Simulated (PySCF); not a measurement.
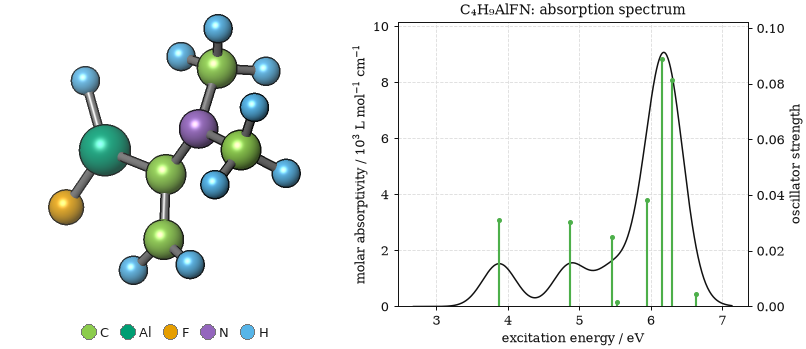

Computed absorption of C₄H₉AlFN, SMILES C=[C]([AlH][F])N(C)C, singlet. Vertical TDDFT excitations, PBE0/def2-SVPD, PySCF, at a GFN2-xTB geometry (no frequency check), gas phase. The lowest 8 singlet states are shown; each is broadened by a Gaussian of 1/e half-width 0.33 eV. Sticks give oscillator strengths (right axis).

Question: Where is the lowest singlet, and is it bright?

Answer: S1 lies at 3.88 eV (320 nm) with f = 0.031, mainly HOMO → LUMO (98 %); it is weak.

Question: Which of the computed transitions is the brightest, and what character does the calculation give it?

Answer: S6 at 6.15 eV (202 nm), f = 0.089, mixed, the largest part being HOMO → LUMO+5 (48 %).

Known limits of this run: states above the negative HOMO energy depend on the basis; the tight-binding geometry is rougher than a DFT one and adds to the error; one conformer of a flexible molecule; core orbitals are frozen in the response.

Run time: the TDDFT PBE0/def2-SVPD run behind this (16 atoms in its input) took 64 s of wall time on one thread of Arm Neoverse N1, with a peak memory of 0.86 GiB. The host was shared with other jobs, which can slow a run.
